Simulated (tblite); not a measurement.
## Geometry relaxation, with input and output: C$_{4}$H$_{9}$AlN$_{2}$

The run: geometry relaxation of C$_{4}$H$_{9}$AlN$_{2}$. Method and program: GFN2-xTB geometry optimisation, gas phase (tblite 0.8.0).

It belongs to a series of runs on one base structure; here: H on Al replaced by vinyl.

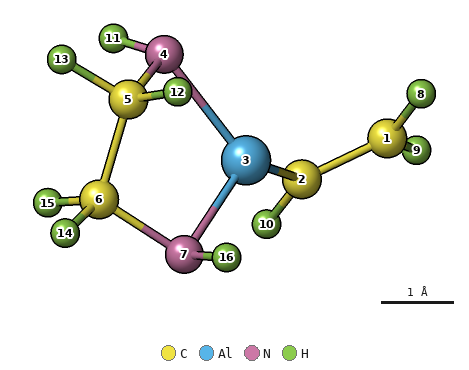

*The input geometry (ball-and-stick view, seen at a tilt; atoms are numbered from 1 in the order of the input). Sticks mark near contacts.*

### The input
```
{"job": {"kind": "relax", "xc": "GFN2-xTB", "basis": "xTB"}, "charge": 0, "multiplicity": 1}
C      3.355400     0.617400     0.549600
C      2.383600     0.117300    -0.263200
Al     0.558700    -0.098400     0.411900
N     -0.850600     1.257800     0.412100
C     -1.949100     0.342600     0.646700
C     -1.813500    -0.831500    -0.266100
N     -0.640600    -1.594700     0.135000
H      3.056200     0.908100     1.572600
H      4.340800     0.717300     0.163000
H      2.645000    -0.184500    -1.279400
H     -0.887400     1.773800    -0.480300
H     -2.064700     0.101800     1.704200
H     -2.896900     0.884000     0.351800
H     -2.688500    -1.495400    -0.178000
H     -1.719200    -0.524800    -1.334500
H     -0.836900    -1.981900     1.110600
```

The first line tells a small driver script what to run in tblite; the rest is the geometry in Å.

Launched with:
```bash
OMP_NUM_THREADS=1 python <driver script> task.json out
```

### What the program printed
```
step      E/eV     max force
  0    -543.90066    3.411
  1    -544.24382    1.495
  2    -544.39062    1.057
  3    -544.47887    0.818
  4    -544.52118    0.598
  5    -544.55459    0.442
  6    -544.57515    0.383
  7    -544.60056    0.413
  8    -544.62065    0.352
  9    -544.63992    0.308
 10    -544.65668    0.314
 11    -544.67558    0.430
 12    -544.69883    0.432
 13    -544.72339    0.429
 14    -544.74433    0.383
 15    -544.76109    0.362
 16    -544.78051    0.420
 17    -544.77801    1.409
 18    -544.82615    0.436
 19    -544.84817    0.335
 20    -544.83776    1.423
 21    -544.87208    0.284
 22    -544.87963    0.260
 23    -544.88723    0.961
 24    -544.89906    0.490
 25    -544.91079    0.262
 26    -544.93191    0.177
 27    -544.93941    0.393
 28    -544.94486    0.204
 29    -544.95103    0.176
 30    -544.95539    0.179
 31    -544.95863    0.163
 32    -544.96132    0.148
 33    -544.96427    0.168
 34    -544.96754    0.202
 35    -544.97121    0.128
 36    -544.97429    0.126
 37    -544.97664    0.130
 38    -544.97878    0.127
 39    -544.98165    0.151
 40    -544.98401    0.126
 41    -544.98564    0.107
 42    -544.98652    0.088
 43    -544.98734    0.069
 44    -544.98819    0.080
 45    -544.98904    0.072
 46    -544.98963    0.041
 47    -544.98999    0.038
 48    -544.99034    0.057
 49    -544.99083    0.077
 50    -544.99143    0.066
 51    -544.99200    0.063
 52    -544.99249    0.055
 53    -544.99306    0.055
 54    -544.99381    0.074
 55    -544.99480    0.074
 56    -544.99588    0.072
 57    -544.99685    0.074
 58    -544.99765    0.071
 59    -544.99838    0.100
 60    -544.99911    0.078
 61    -545.00000    0.070
 62    -545.00070    0.081
 63    -545.00150    0.060
 64    -545.00209    0.056
 65    -545.00252    0.050
 66    -545.00298    0.065
 67    -545.00367    0.076
 68    -545.00459    0.078
 69    -545.00558    0.096
 70    -545.00666    0.098
 71    -545.00801    0.091
 72    -545.00952    0.104
 73    -545.01096    0.076
 74    -545.01200    0.064
 75    -545.01277    0.058
 76    -545.01352    0.082
 77    -545.01471    0.103
 78    -545.01658    0.112
 79    -545.02024    0.138
 80    -545.02273    0.143
 81    -545.02505    0.125
 82    -545.02694    0.163
 83    -545.02953    0.139
 84    -545.03174    0.096
 85    -545.03500    0.094
 86    -545.03686    0.075
 87    -545.03745    0.130
 88    -545.03868    0.113
 89    -545.04034    0.097
 90    -545.04193    0.072
 91    -545.04270    0.060
 92    -545.04333    0.053
 93    -545.04372    0.064
 94    -545.04424    0.056
 95    -545.04480    0.053
 96    -545.04555    0.058
 97    -545.04603    0.048
 98    -545.04636    0.039
 99    -545.04663    0.043
100    -545.04707    0.060
101    -545.04800    0.074
102    -545.04989    0.090
103    -545.05161    0.116
104    -545.05045    0.287
105    -545.05445    0.109
106    -545.05534    0.086
107    -545.05692    0.060
108    -545.05864    0.168
109    -545.05993    0.192
110    -545.06122    0.085
111    -545.06211    0.098
112    -545.06275    0.068
113    -545.06403    0.069
114    -545.06538    0.121
115    -545.06688    0.103
116    -545.06828    0.107
117    -545.06973    0.086
118    -545.07068    0.087
119    -545.07156    0.096
120    -545.07212    0.087
121    -545.07260    0.055
122    -545.07296    0.051
123    -545.07325    0.039
124    -545.07346    0.043
125    -545.07363    0.042
126    -545.07380    0.032
127    -545.07390    0.027
128    -545.07397    0.021
129    -545.07404    0.021
130    -545.07409    0.018
131    -545.07413    0.019
132    -545.07415    0.012
133    -545.07417    0.010
```

### Trajectory as extended XYZ (Å, eV, eV/Å), 7 of the 134 frames kept, from step=0 to step=133
```
16
Properties=species:S:1:pos:R:3:forces:R:3 step=0 energy=-543.90066
C     3.3554    0.6174    0.5496   -2.0680  -0.6320  -0.5740
C     2.3836    0.1173   -0.2632    0.8930   0.3270   1.0120
Al    0.5587   -0.0984    0.4119   -1.6580   0.1960  -0.9880
N    -0.8506    1.2578    0.4121    1.9850  -0.4980   0.6050
C    -1.9491    0.3426    0.6467   -1.8800   2.5280  -1.3080
C    -1.8135   -0.8315   -0.2661   -0.3040  -1.8810  -0.1740
N    -0.6406   -1.5947    0.1350    1.0990   0.4530   1.5590
H     3.0562    0.9081    1.5726    0.6910  -0.0810  -0.6890
H     4.3408    0.7173    0.1630    0.6530   0.2760   0.3060
H     2.6450   -0.1845   -1.2794    0.1250   0.0820   0.1760
H    -0.8874    1.7738   -0.4803   -0.3680  -0.4210   0.5800
H    -2.0647    0.1018    1.7042    0.3940  -0.2600  -0.0610
H    -2.8969    0.8840    0.3518    0.3640  -0.2790   0.3510
H    -2.6885   -1.4954   -0.1780   -0.0980   0.0820  -0.1680
H    -1.7192   -0.5248   -1.3345    0.0590  -0.0620   0.7860
H    -0.8369   -1.9819    1.1106    0.1140   0.1700  -1.4140
16
Properties=species:S:1:pos:R:3:forces:R:3 step=22 energy=-544.87963
C     3.3344    0.6101    0.5424    0.0190  -0.0150   0.0240
C     2.4207    0.0701   -0.2637    0.0140   0.1010  -0.0210
Al    0.4981   -0.0630    0.1632    0.0440   0.0200  -0.0490
N    -0.7889    1.1886    0.2085   -0.0090   0.0880   0.0080
C    -2.0252    0.4610    0.5066   -0.0320   0.0370  -0.0930
C    -1.8674   -0.9307   -0.1172   -0.0550   0.0000   0.0340
N    -0.5796   -1.4886    0.3123   -0.0410   0.0680  -0.0760
H     3.1019    0.9773    1.5335   -0.0450  -0.0360  -0.0860
H     4.3768    0.7048    0.2561   -0.0250   0.0020   0.0250
H     2.7880   -0.2534   -1.2419   -0.0730  -0.0500   0.0950
H    -0.9744    2.1739    0.0768    0.2380  -0.0670   0.0790
H    -2.1534    0.3646    1.5956   -0.1680  -0.0220  -0.1440
H    -2.8998    0.9618    0.0724    0.0290  -0.0260   0.1140
H    -2.7170   -1.5722    0.1344    0.0740  -0.0200   0.0400
H    -1.8516   -0.7743   -1.2076   -0.0840  -0.1130   0.0770
H    -0.6700   -2.4210    0.6846    0.1140   0.0330  -0.0280
16
Properties=species:S:1:pos:R:3:forces:R:3 step=44 energy=-544.98819
C     3.3449    0.6287    0.5479   -0.0150  -0.0050   0.0090
C     2.4611    0.0891   -0.2902    0.0060  -0.0190   0.0200
Al    0.5304   -0.0252    0.0984    0.0600   0.0490   0.0190
N    -0.7667    1.1894    0.2685    0.0220  -0.0160  -0.0180
C    -2.0488    0.5044    0.4207   -0.0270   0.0160   0.0070
C    -1.9141   -0.9666   -0.0218   -0.0500  -0.0430  -0.0340
N    -0.5522   -1.4354    0.2305   -0.0290  -0.0050  -0.0390
H     3.0424    1.0863    1.4785    0.0090   0.0110  -0.0070
H     4.4114    0.6441    0.3519   -0.0270   0.0190  -0.0100
H     2.8657   -0.3538   -1.2026   -0.0190  -0.0080   0.0260
H    -0.8646    2.1855    0.4091    0.0210  -0.0330  -0.0210
H    -2.3831    0.5256    1.4664    0.0050   0.0360   0.0210
H    -2.8227    0.9911   -0.1878   -0.0120  -0.0270   0.0250
H    -2.6512   -1.5722    0.5209    0.0440   0.0180   0.0160
H    -2.1601   -1.0395   -1.0915    0.0130   0.0260   0.0080
H    -0.5002   -2.4423    0.2570    0.0010  -0.0170  -0.0210
16
Properties=species:S:1:pos:R:3:forces:R:3 step=66 energy=-545.00298
C     3.3582    0.6914    0.5763   -0.0100   0.0230  -0.0170
C     2.4921    0.0317   -0.1895   -0.0120  -0.0020  -0.0100
Al    0.5399   -0.0593    0.0648   -0.0130  -0.0350  -0.0100
N    -0.7420    1.1656    0.2480    0.0170  -0.0030  -0.0220
C    -2.0346    0.5088    0.4287    0.0190  -0.0060   0.0250
C    -1.9564   -0.9761    0.0011    0.0040   0.0450   0.0340
N    -0.5763   -1.4509    0.0566    0.0010   0.0360  -0.0010
H     3.0510    1.2360    1.4557   -0.0270   0.0390  -0.0040
H     4.4199    0.7260    0.3615    0.0080  -0.0300   0.0270
H     2.9090   -0.4977   -1.0481    0.0170  -0.0220  -0.0130
H    -0.8202    2.1650    0.3713    0.0120  -0.0050   0.0060
H    -2.3445    0.5556    1.4810   -0.0100   0.0050   0.0310
H    -2.8112    1.0083   -0.1633   -0.0090   0.0030  -0.0160
H    -2.5959   -1.5584    0.6752   -0.0210  -0.0590  -0.0180
H    -2.3622   -1.0832   -1.0139   -0.0030   0.0250  -0.0150
H    -0.5346   -2.4538   -0.0492    0.0260  -0.0140   0.0020
16
Properties=species:S:1:pos:R:3:forces:R:3 step=89 energy=-545.04034
C     3.2341    0.8043    0.5322    0.0400   0.0140  -0.0330
C     2.5058   -0.1042   -0.1125    0.0440  -0.0080   0.0000
Al    0.5450   -0.1099   -0.0665   -0.0070  -0.0170   0.0020
N    -0.6861    1.1520    0.1843    0.0160   0.0830  -0.0050
C    -1.9389    0.4887    0.5426    0.0130  -0.0180  -0.0460
C    -1.9649   -0.9411   -0.0361   -0.0380  -0.0070  -0.0200
N    -0.6053   -1.4690   -0.1180   -0.0120   0.0060   0.0020
H     2.7821    1.6216    1.0791   -0.0050  -0.0680  -0.0520
H     4.3177    0.7886    0.5426    0.0120   0.0160  -0.0050
H     3.0326   -0.8994   -0.6463    0.0070   0.0570   0.0730
H    -0.7528    2.1553    0.2847    0.0120  -0.0530   0.0200
H    -2.0424    0.4249    1.6317   -0.0250  -0.0050   0.0940
H    -2.8009    1.0447    0.1603   -0.0440   0.0190  -0.0310
H    -2.5912   -1.5662    0.6101   -0.0280  -0.0490   0.0380
H    -2.4397   -0.9203   -1.0266    0.0250   0.0240  -0.0310
H    -0.6026   -2.4611   -0.3056   -0.0110   0.0050  -0.0040
16
Properties=species:S:1:pos:R:3:forces:R:3 step=111 energy=-545.06211
C     3.1955    0.9071    0.3851   -0.0060  -0.0330   0.0000
C     2.5226   -0.1871    0.0398    0.0210   0.0210  -0.0020
Al    0.5614   -0.2095    0.0038    0.0170   0.0550   0.0130
N    -0.6155    1.0916    0.3159   -0.0030  -0.0400  -0.0020
C    -1.9132    0.4723    0.5795   -0.0130  -0.0160   0.0060
C    -1.9815   -0.9222   -0.0818   -0.0100   0.0050  -0.0120
N    -0.6445   -1.5076   -0.1786   -0.0140   0.0480   0.0050
H     2.6892    1.8333    0.6134   -0.0210   0.0120   0.0230
H     4.2754    0.9357    0.4584    0.0310   0.0350  -0.0330
H     3.0952   -1.0831   -0.1869    0.0460  -0.0860  -0.0070
H    -0.6202    2.0775    0.5300   -0.0320   0.0090   0.0100
H    -2.0740    0.3598    1.6614   -0.0200  -0.0070  -0.0250
H    -2.7316    1.0876    0.1849    0.0100   0.0050   0.0140
H    -2.6442   -1.5634    0.5138   -0.0090   0.0070   0.0020
H    -2.4300   -0.8210   -1.0788   -0.0160   0.0170  -0.0200
H    -0.6922   -2.4621   -0.5037    0.0190  -0.0330   0.0270
16
Properties=species:S:1:pos:R:3:forces:R:3 step=133 energy=-545.07417
C     3.2001    0.9167    0.2982    0.0060   0.0030   0.0040
C     2.5342   -0.2133    0.0774   -0.0010  -0.0070  -0.0050
Al    0.5700   -0.2268    0.1392   -0.0030  -0.0070   0.0040
N    -0.6153    1.0713    0.4403   -0.0050   0.0020  -0.0040
C    -1.9410    0.4678    0.5735   -0.0010  -0.0010   0.0030
C    -1.9679   -0.9013   -0.1370    0.0040   0.0020   0.0060
N    -0.6415   -1.5151   -0.0834    0.0070   0.0070   0.0010
H     2.6808    1.8381    0.5216    0.0020   0.0080  -0.0030
H     4.2810    0.9868    0.2707    0.0010   0.0030   0.0050
H     3.1081   -1.1129   -0.1424   -0.0010  -0.0060  -0.0060
H    -0.6284    2.0488    0.6925   -0.0020  -0.0030   0.0010
H    -2.1971    0.3218    1.6320   -0.0020   0.0010  -0.0010
H    -2.7119    1.1118    0.1324    0.0000  -0.0020   0.0000
H    -2.7155   -1.5395    0.3500   -0.0060   0.0030   0.0000
H    -2.2866   -0.7521   -1.1781    0.0010  -0.0020  -0.0030
H    -0.6765   -2.4933   -0.3308    0.0000  -0.0010  -0.0020
```

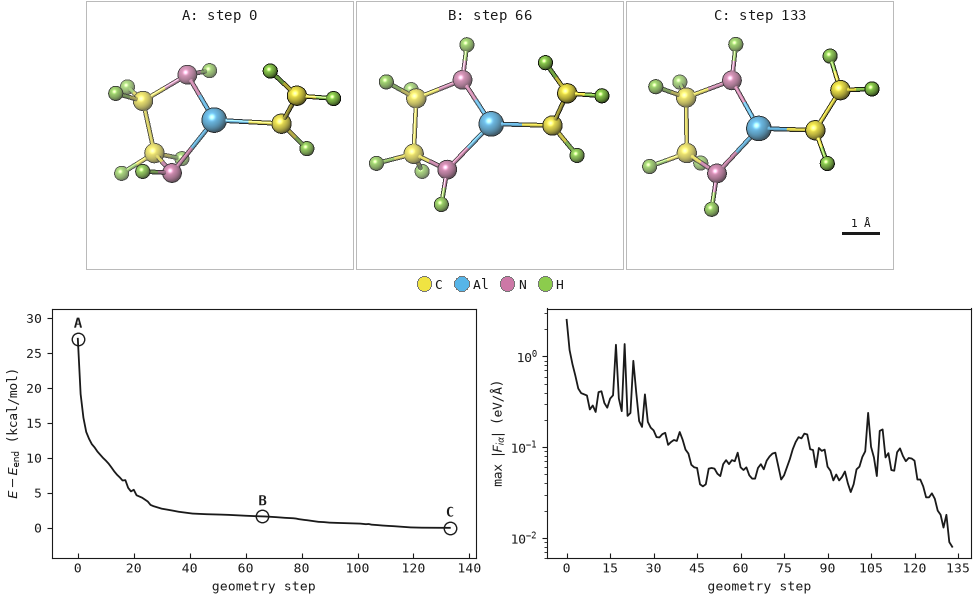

*Frames of the relaxation (ball-and-stick view, seen at an oblique angle) above the curves, on which the letters mark them (steps are counted from 0).*

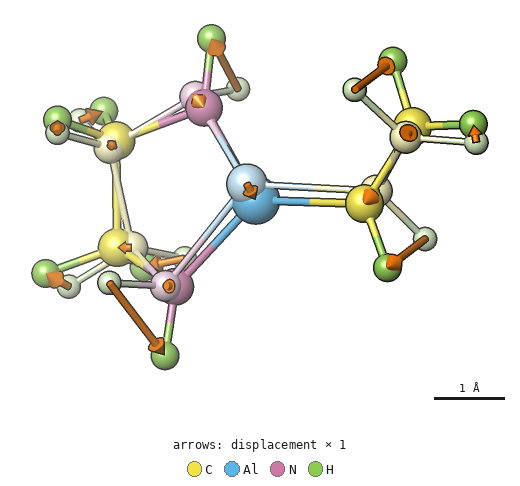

*Start (faint) and end (solid) with the displacements as orange arrows, at true length (ball-and-stick view, seen at an oblique angle). The two geometries are laid on each other by the best rigid fit.*

The largest move after the best rigid fit is that of H10, 1.55 Å. By element the largest moves are H 1.55 Å, C 0.51 Å, N 0.31 Å, Al 0.30 Å. Among the contacts that change: Al3–N4 1.956 → 1.783 Å, Al3–N7 1.938 → 1.782 Å, N7–H16 1.068 → 1.010 Å, C5–C6 1.493 → 1.543 Å. Among the angles that change: Al3–N7–H16 105.3° → 139.0°, Al3–N4–H11 111.9° → 139.1°, Al3–N4–C5 96.2° → 108.5°. Over 133 geometry steps the energy falls by 27.1 kcal/mol. Largest force component: 2.5 eV/Å at the start, 0.008 eV/Å at the end. (Atoms are counted from 1 in the order of the input.)

### Key numbers

| quantity | value |
| --- | --- |
| outcome | converged |
| total energy | −545.0742 eV |
| hardware | 1 CPU thread, shared host |
| wall time | 3 s |
| peak memory | 0.18 GiB |

Hardware used: one thread of Intel Xeon at 2.5 GHz. The machine was shared with other jobs.
